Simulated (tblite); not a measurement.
**Run report: C4H5BCl2, geometry relaxation**

The run: geometry relaxation of C4H5BCl2. Method and program: GFN2-xTB geometry optimisation, gas phase (tblite 0.8.0).

It belongs to a series of runs on one base structure; here: constitutional isomer.

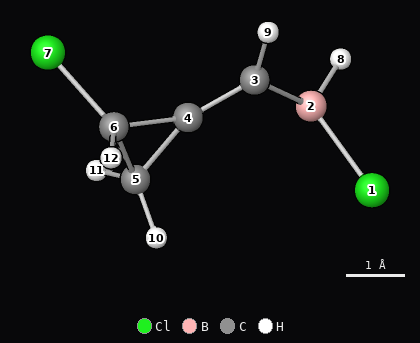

**Figure 1.** The starting structure (ball-and-stick view, seen at a tilt; atoms are numbered from 1 in the order of the input).

## Summary

| quantity | value |
| --- | --- |
| outcome | converged |
| total energy | −582.7821 eV |
| hardware | 1 CPU thread, shared host |
| wall time | 0.55 s |
| peak memory | 0.18 GiB |

## Input
```
{"job": {"kind": "relax", "xc": "GFN2-xTB", "basis": "xTB"}, "charge": 0, "multiplicity": 1}
Cl     2.722300    -1.759300     0.244500
B      2.160100    -0.131000    -0.492600
C      1.049700     0.584500     0.356900
C     -0.213000     0.196200     0.155100
C     -1.204800    -0.687400    -0.498700
C     -1.644900     0.349700     0.518500
Cl    -2.376300     1.840600    -0.048200
H      2.991700     0.524100    -1.017200
H      1.289600     1.381900     1.061000
H     -1.129900    -1.747000    -0.228100
H     -1.595800    -0.439600    -1.521500
H     -2.047400    -0.113400     1.444300
```

The first line tells a small driver script what to run in tblite; the rest is the geometry in Å.

Run as:
```bash
OMP_NUM_THREADS=1 python <driver script> task.json out
```

## Log
```
step      E/eV     max force
  0    -581.88357    2.672
  1    -582.15187    2.150
  2    -582.40552    2.284
  3    -582.48149    1.314
  4    -582.52414    0.407
  5    -582.54888    0.365
  6    -582.56556    0.383
  7    -582.58441    0.387
  8    -582.59476    0.381
  9    -582.60471    0.243
 10    -582.61168    0.222
 11    -582.61732    0.199
 12    -582.62131    0.174
 13    -582.62374    0.122
 14    -582.62542    0.114
 15    -582.62731    0.123
 16    -582.62962    0.167
 17    -582.63198    0.150
 18    -582.63377    0.109
 19    -582.63510    0.112
 20    -582.63655    0.121
 21    -582.63868    0.164
 22    -582.64175    0.221
 23    -582.64554    0.220
 24    -582.64991    0.195
 25    -582.65524    0.215
 26    -582.66140    0.207
 27    -582.66791    0.268
 28    -582.67444    0.244
 29    -582.68196    0.268
 30    -582.69132    0.246
 31    -582.69945    0.271
 32    -582.68902    0.583
 33    -582.70795    0.241
 34    -582.71146    0.183
 35    -582.71740    0.147
 36    -582.72571    0.218
 37    -582.73151    0.275
 38    -582.73948    0.231
 39    -582.74595    0.153
 40    -582.74928    0.185
 41    -582.75106    0.235
 42    -582.75363    0.133
 43    -582.75561    0.107
 44    -582.75805    0.132
 45    -582.76073    0.148
 46    -582.76345    0.164
 47    -582.76643    0.171
 48    -582.76957    0.131
 49    -582.77220    0.148
 50    -582.77398    0.134
 51    -582.77510    0.131
 52    -582.77635    0.110
 53    -582.77728    0.067
 54    -582.77816    0.056
 55    -582.77849    0.058
 56    -582.77896    0.049
 57    -582.77921    0.041
 58    -582.77946    0.038
 59    -582.77972    0.040
 60    -582.77998    0.039
 61    -582.78017    0.042
 62    -582.78031    0.040
 63    -582.78047    0.034
 64    -582.78070    0.044
 65    -582.78098    0.047
 66    -582.78119    0.035
 67    -582.78131    0.028
 68    -582.78141    0.024
 69    -582.78151    0.023
 70    -582.78160    0.018
 71    -582.78164    0.017
 72    -582.78168    0.013
 73    -582.78171    0.014
 74    -582.78176    0.017
 75    -582.78181    0.019
 76    -582.78184    0.018
 77    -582.78187    0.017
 78    -582.78191    0.019
 79    -582.78195    0.015
 80    -582.78199    0.022
 81    -582.78203    0.024
 82    -582.78207    0.019
 83    -582.78211    0.015
 84    -582.78213    0.010
```

## Trajectory as extended XYZ (Å, eV, eV/Å), 9 of the 85 frames kept, from step=0 to step=84
```
12
Properties=species:S:1:pos:R:3:forces:R:3 step=0 energy=-581.88357
Cl    2.7223   -1.7593    0.2445   -0.7310   1.5720  -1.1620
B     2.1601   -0.1310   -0.4926    1.4670  -0.4540   2.1870
C     1.0497    0.5845    0.3569   -1.0750  -1.0020  -1.1450
C    -0.2130    0.1962    0.1551   -0.2020   0.2860   0.6280
C    -1.2048   -0.6874   -0.4987    0.0760   0.6570  -1.0860
C    -1.6449    0.3497    0.5185    0.5740  -1.0740   0.8580
Cl   -2.3763    1.8406   -0.0482   -0.3270  -0.1500   0.1070
H     2.9917    0.5241   -1.0172   -0.3080  -0.5210  -0.3560
H     1.2896    1.3819    1.0610   -0.1420  -0.2400  -0.2540
H    -1.1299   -1.7470   -0.2281   -0.4330   0.5230  -0.2050
H    -1.5958   -0.4396   -1.5215    0.8800  -0.6080   0.8190
H    -2.0474   -0.1134    1.4443    0.2210   1.0110  -0.3900
12
Properties=species:S:1:pos:R:3:forces:R:3 step=10 energy=-582.61168
Cl    2.6843   -1.6964    0.1171    0.0060   0.0780  -0.1100
B     2.2998   -0.1034   -0.3200   -0.1200   0.0010  -0.0170
C     1.0286    0.5429    0.3336    0.1720   0.0180  -0.0110
C    -0.2229    0.1599    0.1804   -0.0400  -0.0050   0.0540
C    -1.2111   -0.6835   -0.5086    0.2040   0.0400   0.0780
C    -1.6319    0.3331    0.5345   -0.0260   0.1070  -0.1220
Cl   -2.4717    1.7989   -0.0074    0.0230  -0.0800  -0.0080
H     3.0088    0.4718   -1.0688   -0.0930  -0.0510   0.1870
H     1.2259    1.3654    1.0261   -0.1020  -0.0840  -0.1320
H    -1.2448   -1.7355   -0.2577   -0.1360   0.0220   0.0100
H    -1.4372   -0.4742   -1.5468    0.0360   0.0040   0.0810
H    -2.0267    0.0203    1.4917    0.0750  -0.0500  -0.0100
12
Properties=species:S:1:pos:R:3:forces:R:3 step=21 energy=-582.63868
Cl    2.6667   -1.7319    0.0152   -0.0250  -0.0470  -0.0620
B     2.2946   -0.1172   -0.3048   -0.0870   0.1390   0.0030
C     1.0378    0.5371    0.3476   -0.0980  -0.0230  -0.0470
C    -0.2143    0.1440    0.2084   -0.0030   0.0000   0.0360
C    -1.1983   -0.6955   -0.4857    0.0450  -0.0250  -0.0230
C    -1.6313    0.3443    0.5228    0.1270   0.0060   0.0910
Cl   -2.4781    1.7862   -0.0366   -0.0090   0.0320   0.0080
H     3.0069    0.5152   -0.9907    0.0790  -0.0210   0.0440
H     1.2104    1.4146    0.9684   -0.0060  -0.0470  -0.0130
H    -1.3239   -1.7366   -0.2267    0.0410  -0.0310  -0.0180
H    -1.3704   -0.4760   -1.5323   -0.0030  -0.0630   0.0480
H    -1.9990    0.0153    1.4883   -0.0610   0.0800  -0.0690
12
Properties=species:S:1:pos:R:3:forces:R:3 step=32 energy=-582.68902
Cl    2.3952   -1.7179   -0.5313   -0.0480  -0.5190  -0.1240
B     2.2949   -0.0636   -0.3192   -0.5100   0.1930   0.2060
C     1.0168    0.5783    0.2879    0.0250  -0.0030   0.3110
C    -0.2202    0.1091    0.2799    0.0110  -0.2460  -0.0950
C    -1.1786   -0.7761   -0.3805    0.0040  -0.0590  -0.0280
C    -1.6462    0.3377    0.5289    0.2650   0.1270   0.0720
Cl   -2.3388    1.8065   -0.1645   -0.1420  -0.0290  -0.0160
H     3.2184    0.5794   -0.5775    0.3740   0.3170  -0.0930
H     1.1475    1.4819    0.8677    0.1400   0.2340   0.0180
H    -1.3299   -1.7953   -0.0545    0.0320   0.0300   0.0020
H    -1.2593   -0.6320   -1.4441   -0.1720  -0.0980  -0.2020
H    -2.0984    0.0913    1.4811    0.0230   0.0540  -0.0510
12
Properties=species:S:1:pos:R:3:forces:R:3 step=42 energy=-582.75363
Cl    2.1985   -1.6324   -0.8592    0.0120  -0.0210  -0.0420
B     2.2902   -0.0411   -0.2845   -0.0310   0.0460   0.0250
C     1.0322    0.6077    0.3394   -0.0360  -0.0570   0.0690
C    -0.1916    0.1026    0.2601   -0.0440   0.0760  -0.0830
C    -1.1553   -0.8113   -0.3543    0.0010  -0.0240   0.0190
C    -1.6103    0.3513    0.5027   -0.0050   0.0080   0.0230
Cl   -2.3215    1.7783   -0.2547   -0.0920  -0.0060  -0.0400
H     3.3100    0.5329   -0.3689   -0.0100  -0.0190   0.0190
H     1.1120    1.5346    0.9010    0.1210  -0.0400  -0.0370
H    -1.2993   -1.8001    0.0552    0.0500  -0.0550   0.0260
H    -1.2992   -0.7739   -1.4246    0.0520   0.0580  -0.0220
H    -2.0646    0.1507    1.4618   -0.0180   0.0330   0.0440
12
Properties=species:S:1:pos:R:3:forces:R:3 step=52 energy=-582.77635
Cl    2.1132   -1.5457   -1.0817    0.0100   0.0420   0.0150
B     2.2753   -0.0617   -0.2736    0.0570  -0.0450  -0.0110
C     1.0378    0.6033    0.3677    0.0740   0.0270  -0.0050
C    -0.2019    0.1545    0.2474    0.0060   0.0370  -0.1030
C    -1.1360   -0.8115   -0.3279    0.0020   0.0000   0.0490
C    -1.6249    0.3700    0.4870   -0.0240   0.0120  -0.0040
Cl   -2.4294    1.7077   -0.3450    0.0080  -0.0260   0.0120
H     3.3332    0.4466   -0.2244   -0.0240  -0.0560  -0.0110
H     1.1714    1.5168    0.9348   -0.0010   0.0610   0.0170
H    -1.2116   -1.7936    0.1155   -0.0220  -0.0430   0.0040
H    -1.2856   -0.8120   -1.3991   -0.0020   0.0420   0.0290
H    -2.0404    0.2250    1.4733   -0.0850  -0.0520   0.0090
12
Properties=species:S:1:pos:R:3:forces:R:3 step=63 energy=-582.78047
Cl    2.0944   -1.5258   -1.1160   -0.0080   0.0010   0.0080
B     2.2790   -0.0677   -0.2703   -0.0110   0.0030  -0.0020
C     1.0438    0.6173    0.3623   -0.0240   0.0050  -0.0040
C    -0.1994    0.1695    0.2489    0.0000   0.0160  -0.0190
C    -1.1273   -0.8094   -0.3170    0.0020   0.0020  -0.0120
C    -1.6281    0.3702    0.4906    0.0130  -0.0130   0.0080
Cl   -2.4508    1.6879   -0.3562    0.0150  -0.0160   0.0260
H     3.3511    0.4045   -0.1955   -0.0220  -0.0180   0.0110
H     1.1820    1.5369    0.9212    0.0000   0.0080  -0.0050
H    -1.1999   -1.7942    0.1243    0.0050   0.0140  -0.0170
H    -1.2827   -0.8016   -1.3873    0.0180  -0.0160   0.0100
H    -2.0610    0.2116    1.4690    0.0110   0.0140  -0.0060
12
Properties=species:S:1:pos:R:3:forces:R:3 step=74 energy=-582.78176
Cl    2.0611   -1.5065   -1.1457   -0.0060  -0.0060   0.0020
B     2.2701   -0.0713   -0.2675   -0.0030  -0.0020   0.0080
C     1.0417    0.6354    0.3526   -0.0110  -0.0050  -0.0030
C    -0.1995    0.1819    0.2448    0.0010   0.0150  -0.0010
C    -1.1170   -0.8093   -0.3156    0.0000   0.0030  -0.0090
C    -1.6286    0.3671    0.4904    0.0120  -0.0010   0.0090
Cl   -2.4635    1.6785   -0.3517   -0.0060  -0.0070   0.0070
H     3.3538    0.3599   -0.1513    0.0150   0.0070   0.0010
H     1.1833    1.5586    0.9047   -0.0050  -0.0060  -0.0030
H    -1.1772   -1.7936    0.1274   -0.0010   0.0010   0.0000
H    -1.2688   -0.8091   -1.3860   -0.0020  -0.0010   0.0000
H    -2.0541    0.2078    1.4721    0.0060   0.0030  -0.0110
12
Properties=species:S:1:pos:R:3:forces:R:3 step=84 energy=-582.78213
Cl    2.0605   -1.5259   -1.1151    0.0010  -0.0030  -0.0020
B     2.2712   -0.0743   -0.2645   -0.0020   0.0010   0.0030
C     1.0425    0.6394    0.3469   -0.0050   0.0000   0.0010
C    -0.1993    0.1887    0.2358   -0.0020   0.0080   0.0050
C    -1.1160   -0.8032   -0.3244   -0.0020   0.0010  -0.0010
C    -1.6276    0.3669    0.4904    0.0030   0.0000   0.0050
Cl   -2.4826    1.6758   -0.3344    0.0030  -0.0030  -0.0010
H     3.3551    0.3596   -0.1564    0.0040   0.0000  -0.0010
H     1.1842    1.5616    0.9001   -0.0010   0.0020  -0.0010
H    -1.1701   -1.7894    0.1149   -0.0010  -0.0070  -0.0060
H    -1.2735   -0.7982   -1.3940   -0.0030  -0.0010   0.0010
H    -2.0431    0.1985    1.4747    0.0040   0.0030  -0.0020
```

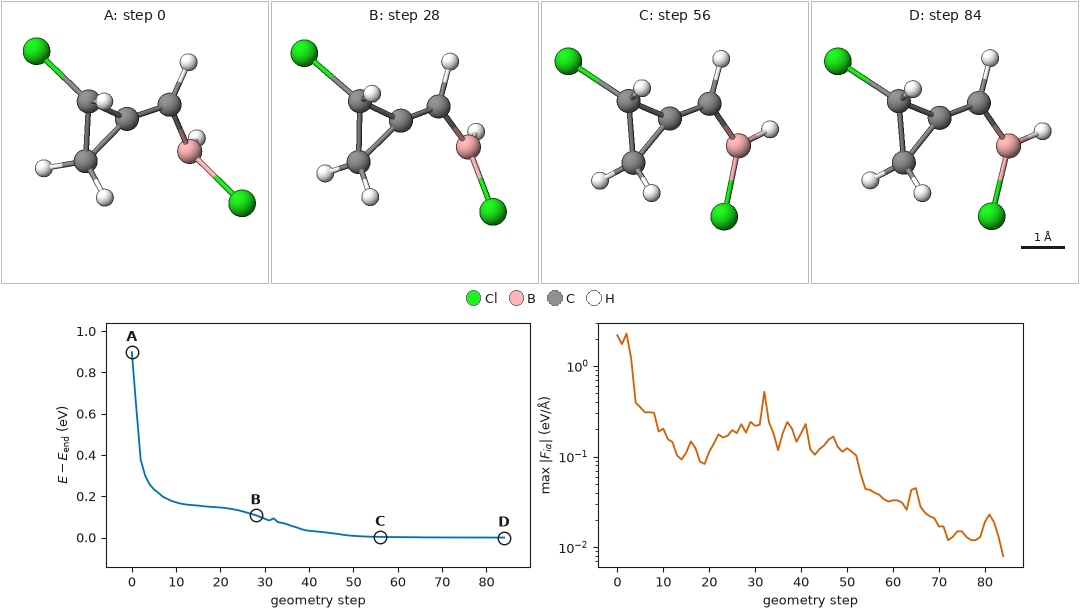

**Figure 2.** Frames of the relaxation (ball-and-stick view, seen at a tilt) above the curves, on which the letters mark them (steps are counted from 0).

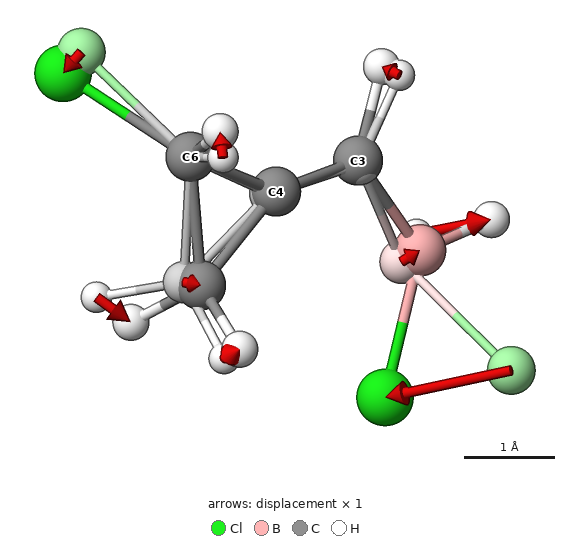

**Figure 3.** Start (faint) and end (solid) with the displacements as red arrows, at true length (ball-and-stick view, seen at a tilt). The two geometries are laid on each other by the best rigid fit. The energy falls by 0.899 eV in 84 geometry steps. Largest force component: 2.2 eV/Å at the start, 0.008 eV/Å at the end. Cl1 moves most after the best rigid fit: 1.56 Å. Largest moves by element: Cl 1.56 Å, H 0.94 Å, B 0.25 Å, C 0.22 Å. Distances before and after: Cl1–B2 1.874 → 1.696 Å, C5–H11 1.123 → 1.081 Å, C6–H12 1.111 → 1.082 Å, B2–C3 1.571 → 1.547 Å. Among the angles that change: C5–C6–H12 112.3° → 119.9°, C6–C5–H11 111.0° → 118.6°, Cl7–C6–H12 118.2° → 110.7°. (Atoms are counted from 1 in the order of the input.)

Hardware: one thread of Arm Neoverse V1. The machine was shared with other jobs.
